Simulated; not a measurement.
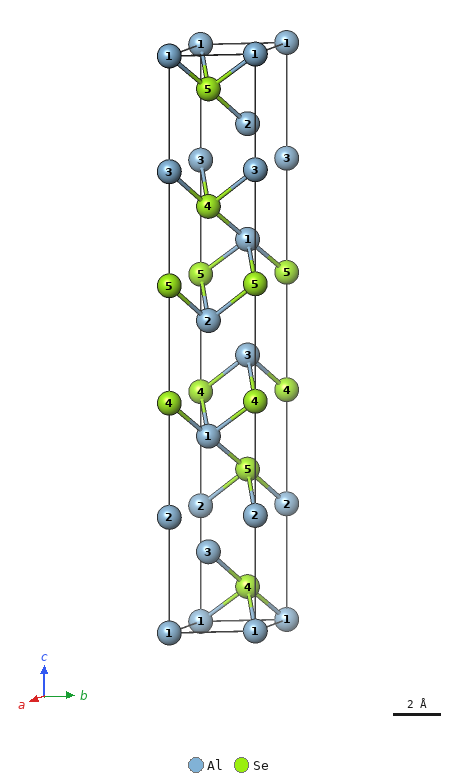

**Figure 1.** The input geometry (ball-and-stick view of the cell 3 times as large as that of the calculation, set on its symmetry axes, seen slightly off an axis; atoms are numbered from 1 in the order of the input).

# Run report: Al3Se2, geometry relaxation (part 1 of 2)

Al3Se2 (R-3m, 5 atoms in the cell), computed with DFT, PBE, plane waves, PAW, no spin polarisation.

The structure was made by swapping elements on the sites of another compound; it need not be a known phase. Figures and captions count atoms from 1; the log counts them from 0 in places.

The input
```yaml
crystal:
  lattice:
    - [1.8690370098, 1.0790890208, 8.3407017748]
    - [-1.8690370098, 1.0790890208, 8.3407017748]
    - [0.0, -2.1581780415, 8.3407017748]
  atoms:
    - { symbol: Al, position: [0.0, 0.0, 0.0] }
    - { symbol: Al, position: [0.2004476569, 0.2004476569, 0.2004476569] }
    - { symbol: Al, position: [0.7995523431, 0.7995523431, 0.7995523431] }
    - { symbol: Se, position: [0.3982141661, 0.3982141661, 0.3982141661] }
    - { symbol: Se, position: [0.6017858339, 0.6017858339, 0.6017858339] }
basis:
  ecutwfc: 420
kpoints:
  mp_grid: { grid: [12, 12, 12] }
hamiltonian:
  xc: pbe
scf:
  occupations: { method: gaussian, width: 0.1 }
  mixing: { preconditioner: none }
output:
  forces: true
  eigenvalues: true
  stress: true
relax:
  adjacent_minimum: "off"
  f_tol: 0.01
  max_steps: 80
  cell: { stress_tol: 0.05 }
```

Command:
```bash
dft run input.yaml --threads 1 --pin off --max-ram 2560MiB --backend cpu --events-out ev --progress --plain --runs-dir out
```

Output
```
basis.fft_grid_basis auto: the FFT boxes are laid along the combinations [[1, 0, -1], [0, 1, -1], [0, 0, 1]] of the cell's own vectors, 3.738, 3.738 and 8.615 Å long. The dense box has 25×25×60 points. Along the cell's own vectors, as sized, it would have 60×60×60, 5.76 times as many. Of the 12 symmetry operations that the crystal satisfies within crystal.symmetry.tolerance (time reversal apart; of a slab, those that keep its plane) the dense box along the cell's own vectors carries 12, and the one as laid loses 8 of those. basis.fft_grid_basis: typed keeps the cell's own vectors: state it where this run's energies or levels are differenced outside the engine with another run's, or held beside a run that keeps those vectors.
Engine: dft, aarch64-unknown-linux-gnu
Pseudopotentials: kind: paw
Pseudopotential: Al, paw, valence charge 3, recommended cutoff 420 eV (normal), Al.paw
Pseudopotential: Se, paw, valence charge 16, recommended cutoff 420 eV (normal), Se.paw
Functional definition: PBE
  parameter kappa = 0.804
  parameter beta = 0.06672455060314922
  exchange = pbe_x(kappa = kappa, mu = beta*pi^2/3)
  correlation = pbe_c(beta = beta)
Crystal: 5 atoms, lattice volume = 100.932 Å³
Basis set: ecut = 420 eV, 1977 PW (Γ), FFT grids on a1−a3, a2−a3, a3, exchange–correlation on 50×50×120 points (8 copies of the dense FFT grid, shifted against one another)
Bands: 26, of which v1, the nominal top of the filled ones, is band 21 counted from 1 (20 counted from 0)
Symmetry: 12 space group operations
Space group: R-3m (ITA 166), of the structure as read, at distance tolerance 4.7e-5 Å
k-points: 189 of 1728
Non-local potential: Al, projectors of the file, l = 0: 2, l = 1: 2, l = 2: 1
Non-local potential: Se, projectors of the file, l = 0: 2, l = 1: 2, l = 2: 3, l = 3: 1
PAW form: soft (Blöchl's): semilocal exchange-correlation on the pseudo side does not see the compensation charge
PAW one-centre angular grid: Al, 110 points (default); XC on 64 Gauss nodes
PAW one-centre angular grid: Se, 590 points (default); XC on 64 Gauss nodes
Initial density: superposition of atomic densities (neutral atoms: chi_scale 0, normalization atom), corrected by the library's trained network
Initial wavefunctions: pseudopotential atomic-orbital guess
Functional: x = pbe(κ = 0.804, μ = 0.2195149727645171), c = pbe(β = 0.06672455060314922)
SCF iter   1: F=—  HF=-12552.046829 eV  |F-HF|=—  |Δ(HF+E_count)|=         —  Δρ=2.32e-3  dr2=1.25e-2  ethr=1.77e-3  ⟨swp⟩=6.4  Hψ=22773  notcnv=0
SCF iter   2: F=—  HF=-12552.044513 eV  |F-HF|=—  |Δ(HF+E_count)|=   2.32e-3  Δρ=1.25e-3  dr2=1.32e-2  ethr=3.04e-5  ⟨swp⟩=2.0  Hψ=7988  notcnv=0  defer=3
SCF iter   3: F=—  HF=-12552.044699 eV  |F-HF|=—  |Δ(HF+E_count)|=   1.85e-4  Δρ=1.12e-3  dr2=1.48e-2  ethr=3.04e-5  ⟨swp⟩=2.0  Hψ=5931  notcnv=0  defer=3
SCF iter   4: F=—  HF=-12552.043054 eV  |F-HF|=—  |Δ(HF+E_count)|=   1.64e-3  Δρ=4.97e-4  dr2=2.14e-3  ethr=3.04e-5  ⟨swp⟩=1.7  Hψ=4918  notcnv=0  defer=3
SCF iter   5: F=—  HF=-12552.042833 eV  |F-HF|=—  |Δ(HF+E_count)|=   2.21e-4  Δρ=1.25e-4  dr2=1.16e-4  ethr=5.23e-6  ⟨swp⟩=1.9  Hψ=5072  notcnv=0  defer=3
SCF iter   6: F=—  HF=-12552.042823 eV  |F-HF|=—  |Δ(HF+E_count)|=   9.70e-6  Δρ=1.81e-5  dr2=1.08e-6  ethr=2.82e-7  ⟨swp⟩=2.0  Hψ=5567  notcnv=0  defer=3
SCF iter   7: F=—  HF=-12552.042792 eV  |F-HF|=—  |Δ(HF+E_count)|=   3.13e-5  Δρ=4.00e-6  dr2=8.92e-9  ethr=2.44e-10  ⟨swp⟩=6.4  Hψ=23207  notcnv=0
SCF iter   8: F=-12552.042792 eV  HF=-12552.042792 eV  |F-HF|=5.48e-10  |Δ(HF+E_count)|=   7.39e-9  Δρ=4.45e-7  dr2=6.54e-10  ethr=2.17e-11  ⟨swp⟩=1.0  Hψ=14269  notcnv=0
SCF 1 converged in 8 iterations: F = -12552.042792 eV  dr2 = 6.54e-10
  greatest PAW one-centre occupation: 1.000 electrons in one spin orbital (limit 2), on the Se atom at site 4 (counted from 0), in its partial waves of l = 2
relax step   1: F+E_penalty+E_count = -12552.04279163 eV  Δ(F+E_penalty+E_count) = +0.000e0 eV  max|allowed force component| = 1.141e-1 eV/Å  Δτ_max = 0.0000 Å  P = +0.091 GPa  Ω = 100.932 Å³  (8 SCF iters, dr2 threshold 1.00e-7 eV, accepted)
Crystal: 5 atoms, lattice volume = 101.053 Å³
Initial density: handed on by an earlier stage of this run
Initial wavefunctions: those handed on with the density
iter 1 solved again at ethr=6.74e-6 eV; its pass at ethr=3.10e-3 eV (dr2=2.76e-3 eV) is discarded
SCF iter   1: F=—  HF=-12552.045712 eV  |F-HF|=—  |Δ(HF+E_count)|=         —  Δρ=7.28e-4  dr2=2.75e-3  ethr=6.74e-6  ⟨swp⟩=1.8  Hψ=21451  notcnv=0
SCF iter   2: F=—  HF=-12552.047351 eV  |F-HF|=—  |Δ(HF+E_count)|=   1.64e-3  Δρ=1.09e-3  dr2=1.53e-2  ethr=6.70e-6  ⟨swp⟩=2.0  Hψ=6208  notcnv=0  recentre
SCF iter   3: F=—  HF=-12552.045350 eV  |F-HF|=—  |Δ(HF+E_count)|=   2.00e-3  Δρ=3.75e-4  dr2=2.68e-4  ethr=6.70e-6  ⟨swp⟩=2.0  Hψ=6156  notcnv=0
SCF iter   4: F=—  HF=-12552.045273 eV  |F-HF|=—  |Δ(HF+E_count)|=   7.72e-5  Δρ=9.73e-5  dr2=4.57e-6  ethr=6.54e-7  ⟨swp⟩=1.9  Hψ=5289  notcnv=0
SCF iter   5: F=-12552.045274 eV  HF=-12552.045274 eV  |F-HF|=9.50e-9  |Δ(HF+E_count)|=   9.51e-7  Δρ=1.78e-5  dr2=2.02e-7  ethr=1.22e-9  ⟨swp⟩=3.8  Hψ=20770  notcnv=0
SCF 2 converged in 5 iterations: F = -12552.045274 eV  dr2 = 2.02e-7
relax step   2: F+E_penalty+E_count = -12552.04527423 eV  Δ(F+E_penalty+E_count) = -2.483e-3 eV  max|allowed force component| = 5.093e-2 eV/Å  Δτ_max = 0.0146 Å  P = +0.048 GPa  Ω = 101.053 Å³  energy of the carried Pulay correction = -2.107e-5 eV  (5 SCF iters, dr2 threshold 5.00e-7 eV, accepted)
Crystal: 5 atoms, lattice volume = 101.356 Å³
Basis set: ecut = 420 eV, 1983 PW (Γ), FFT grids on a1−a3, a2−a3, a3, exchange–correlation on 50×50×120 points (8 copies of the dense FFT grid, shifted against one another)
iter 1 solved again at ethr=8.55e-6 eV; its pass at ethr=3.10e-3 eV (dr2=3.51e-3 eV) is discarded
SCF iter   1: F=—  HF=-12552.046684 eV  |F-HF|=—  |Δ(HF+E_count)|=         —  Δρ=1.54e-3  dr2=3.57e-3  ethr=8.55e-6  ⟨swp⟩=1.9  Hψ=21897  notcnv=0
SCF iter   2: F=—  HF=-12552.048878 eV  |F-HF|=—  |Δ(HF+E_count)|=   2.19e-3  Δρ=1.42e-3  dr2=1.93e-2  ethr=8.55e-6  ⟨swp⟩=2.0  Hψ=6230  notcnv=0  recentre
SCF iter   3: F=—  HF=-12552.046358 eV  |F-HF|=—  |Δ(HF+E_count)|=   2.52e-3  Δρ=9.91e-4  dr2=5.81e-4  ethr=8.55e-6  ⟨swp⟩=2.0  Hψ=6167  notcnv=0
SCF iter   4: F=—  HF=-12552.046354 eV  |F-HF|=—  |Δ(HF+E_count)|=   3.90e-6  Δρ=2.78e-4  dr2=1.84e-5  ethr=1.42e-6  ⟨swp⟩=1.8  Hψ=5230  notcnv=0
SCF iter   5: F=—  HF=-12552.046306 eV  |F-HF|=—  |Δ(HF+E_count)|=   4.75e-5  Δρ=1.82e-5  dr2=3.15e-7  ethr=4.48e-8  ⟨swp⟩=2.1  Hψ=5704  notcnv=0
SCF iter   6: F=-12552.046306 eV  HF=-12552.046306 eV  |F-HF|=2.34e-9  |Δ(HF+E_count)|=   4.38e-8  Δρ=3.59e-6  dr2=9.92e-9  ethr=3.95e-10  ⟨swp⟩=5.0  Hψ=18516  notcnv=0
SCF 3 converged in 6 iterations: F = -12552.046306 eV  dr2 = 9.92e-9
relax step   3: F+E_penalty+E_count = -12552.04630620 eV  Δ(F+E_penalty+E_count) = -1.032e-3 eV  max|allowed force component| = 1.431e-2 eV/Å  Δτ_max = 0.0247 Å  P = -0.032 GPa  Ω = 101.356 Å³  energy of the carried Pulay correction = -7.349e-5 eV  (6 SCF iters, dr2 threshold 1.62e-7 eV, accepted)
Crystal: 5 atoms, lattice volume = 101.270 Å³
iter 1 solved again at ethr=8.95e-8 eV; its pass at ethr=3.10e-3 eV (dr2=3.67e-5 eV) is discarded
SCF iter   1: F=—  HF=-12552.046478 eV  |F-HF|=—  |Δ(HF+E_count)|=         —  Δρ=1.47e-4  dr2=4.07e-5  ethr=8.95e-8  ⟨swp⟩=2.1  Hψ=25066  notcnv=0
SCF iter   2: F=—  HF=-12552.046442 eV  |F-HF|=—  |Δ(HF+E_count)|=   3.60e-5  Δρ=1.40e-4  dr2=1.89e-4  ethr=8.95e-8  ⟨swp⟩=2.0  Hψ=6326  notcnv=0
SCF iter   3: F=—  HF=-12552.046418 eV  |F-HF|=—  |Δ(HF+E_count)|=   2.40e-5  Δρ=5.97e-5  dr2=8.55e-6  ethr=8.95e-8  ⟨swp⟩=2.0  Hψ=6203  notcnv=0
SCF iter   4: F=—  HF=-12552.046417 eV  |F-HF|=—  |Δ(HF+E_count)|=   7.63e-7  Δρ=1.88e-5  dr2=2.11e-7  ethr=2.09e-8  ⟨swp⟩=2.0  Hψ=5656  notcnv=0
SCF iter   5: F=-12552.046417 eV  HF=-12552.046417 eV  |F-HF|=4.43e-9  |Δ(HF+E_count)|=   1.72e-9  Δρ=4.54e-6  dr2=8.50e-9  ethr=1.02e-10  ⟨swp⟩=5.1  Hψ=20747  notcnv=0
SCF 4 converged in 5 iterations: F = -12552.046417 eV  dr2 = 8.50e-9
relax step   4: F+E_penalty+E_count = -12552.04641736 eV  Δ(F+E_penalty+E_count) = -1.112e-4 eV  max|allowed force component| = 5.469e-3 eV/Å  Δτ_max = 0.0021 Å  P = +0.056 GPa  Ω = 101.270 Å³  energy of the carried Pulay correction = -5.854e-5 eV  (5 SCF iters, dr2 threshold 4.17e-8 eV, accepted)
Crystal: 5 atoms, lattice volume = 101.365 Å³
iter 1 solved again at ethr=1.71e-8 eV; its pass at ethr=3.10e-3 eV (dr2=7.02e-6 eV) is discarded
SCF iter   1: F=—  HF=-12552.046477 eV  |F-HF|=—  |Δ(HF+E_count)|=         —  Δρ=8.36e-5  dr2=7.50e-6  ethr=1.71e-8  ⟨swp⟩=2.4  Hψ=24926  notcnv=0
SCF iter   2: F=—  HF=-12552.046424 eV  |F-HF|=—  |Δ(HF+E_count)|=   5.26e-5  Δρ=6.04e-5  dr2=2.91e-5  ethr=1.71e-8  ⟨swp⟩=2.0  Hψ=6250  notcnv=0
SCF iter   3: F=—  HF=-12552.046421 eV  |F-HF|=—  |Δ(HF+E_count)|=   3.41e-6  Δρ=3.61e-5  dr2=3.37e-6  ethr=1.71e-8  ⟨swp⟩=2.0  Hψ=6200  notcnv=0
SCF iter   4: F=—  HF=-12552.046420 eV  |F-HF|=—  |Δ(HF+E_count)|=   3.45e-7  Δρ=1.30e-5  dr2=1.20e-7  ethr=8.21e-9  ⟨swp⟩=2.0  Hψ=5343  notcnv=0
SCF iter   5: F=-12552.046420 eV  HF=-12552.046420 eV  |F-HF|=3.98e-10  |Δ(HF+E_count)|=   1.58e-9  Δρ=2.03e-6  dr2=1.77e-9  ethr=3.63e-11  ⟨swp⟩=3.0  Hψ=18138  notcnv=0
SCF 5 converged in 5 iterations: F = -12552.046420 eV  dr2 = 1.77e-9
relax step   5: F+E_penalty+E_count = -12552.04642022 eV  Δ(F+E_penalty+E_count) = -2.856e-6 eV  max|allowed force component| = 1.295e-3 eV/Å  Δτ_max = 0.0012 Å  P = -0.012 GPa  Ω = 101.365 Å³  energy of the carried Pulay correction = -7.502e-5 eV  (5 SCF iters, dr2 threshold 1.49e-8 eV, accepted)
Basis set: ecut = 420 eV, 1983 PW (Γ), FFT grids on a1−a3, a2−a3, a3, exchange–correlation on 54×54×120 points (8 copies of the dense FFT grid, shifted against one another)
Initial wavefunctions: pseudopotential atomic-orbital guess (no wavefunctions were taken with the density)
iter 1 solved again at ethr=1.61e-8 eV; its pass at ethr=3.10e-3 eV (dr2=6.60e-6 eV) is discarded
SCF iter   1: F=—  HF=-12552.046035 eV  |F-HF|=—  |Δ(HF+E_count)|=         —  Δρ=2.26e-4  dr2=1.07e-6  ethr=1.61e-8  ⟨swp⟩=3.2  Hψ=37380  notcnv=0
SCF iter   2: F=—  HF=-12552.046375 eV  |F-HF|=—  |Δ(HF+E_count)|=   3.40e-4  Δρ=1.13e-4  dr2=2.68e-7  ethr=2.61e-9  ⟨swp⟩=1.7  Hψ=5438  notcnv=0
SCF iter   3: F=—  HF=-12552.046492 eV  |F-HF|=—  |Δ(HF+E_count)|=   1.17e-4  Δρ=2.94e-6  dr2=4.23e-8  ethr=6.53e-10  ⟨swp⟩=1.5  Hψ=5204  notcnv=0
SCF iter   4: F=—  HF=-12552.046492 eV  |F-HF|=—  |Δ(HF+E_count)|=   1.36e-8  Δρ=1.96e-6  dr2=4.71e-8  ethr=1.03e-10  ⟨swp⟩=2.0  Hψ=6185  notcnv=0
SCF iter   5: F=—  HF=-12552.046492 eV  |F-HF|=—  |Δ(HF+E_count)|=   2.56e-9  Δρ=8.25e-7  dr2=7.65e-9  ethr=1.03e-10  ⟨swp⟩=1.5  Hψ=5009  notcnv=0
SCF iter   6: F=—  HF=-12552.046492 eV  |F-HF|=—  |Δ(HF+E_count)|=  1.49e-10  Δρ=2.18e-7  dr2=4.55e-10  ethr=1.87e-11  ⟨swp⟩=1.7  Hψ=5121  notcnv=0
SCF iter   7: F=-12552.046492 eV  HF=-12552.046492 eV  |F-HF|=3.64e-12  |Δ(HF+E_count)|=  7.28e-12  Δρ=4.96e-8  dr2=7.24e-12  ethr=1.00e-12  ⟨swp⟩=3.0  Hψ=16025  notcnv=0
SCF 6 converged in 7 iterations: F = -12552.046492 eV  dr2 = 7.24e-12
relax step   6: F+E_penalty+E_count = -12552.04649217 eV  Δ(F+E_penalty+E_count) = -7.195e-5 eV  max|allowed force component| = 1.268e-3 eV/Å  Δτ_max = 0.0000 Å  P = -0.011 GPa  Ω = 101.365 Å³  stress off target by 1.21e-2 GPa  SCF on the basis re-selected at this cell (its energy is not comparable with the rows above)  (7 SCF iters)
```

Run time: the run behind this (5 atoms in its input) needed 2.3 min of wall time on one thread of Arm Neoverse V2, with a peak memory of 0.63 GiB. The host was shared with other jobs. The program was a development build.
